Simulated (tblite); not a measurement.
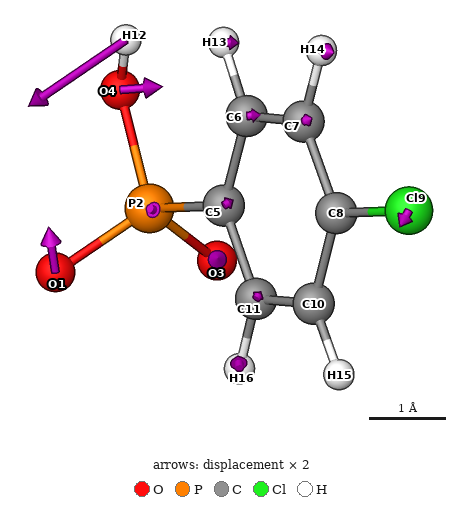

This is a relaxation of C₆H₅ClO₃P (charge −1). The starting structure is drawn; purple arrows show the displacements, 2 times their true length. The two geometries are superimposed by the best rigid fit.

Style: ball-and-stick. Shown from a free direction.

All numbers below come from GFN2-xTB geometry optimisation, gas phase (tblite 0.8.0). 

Q: Atoms of which element are displaced furthest, and by how much?

A: Hydrogen: up to 0.83 Å, against 0.33 Å for oxygen.

Q: Describe the change and its energy.

A: The energy falls by 40.9 kcal/mol in 57 geometry steps. The largest move after the best rigid fit is that of H12, 0.83 Å. Largest moves by element: H 0.83 Å, O 0.33 Å, Cl 0.14 Å, P 0.13 Å, C 0.10 Å. Among the contacts that change: P2–O3 1.729 → 1.481 Å, P2–C5 1.786 → 1.853 Å, P2–O4 1.699 → 1.664 Å, C8–Cl9 1.772 → 1.742 Å. Bond angles that change, for instance: O1–P2–O3 105.3° → 121.8°, O4–P2–C5 111.3° → 100.2°, P2–O4–H12 113.0° → 102.1°. Among other motions, torsion angles change about P2–O4 by about 80°.
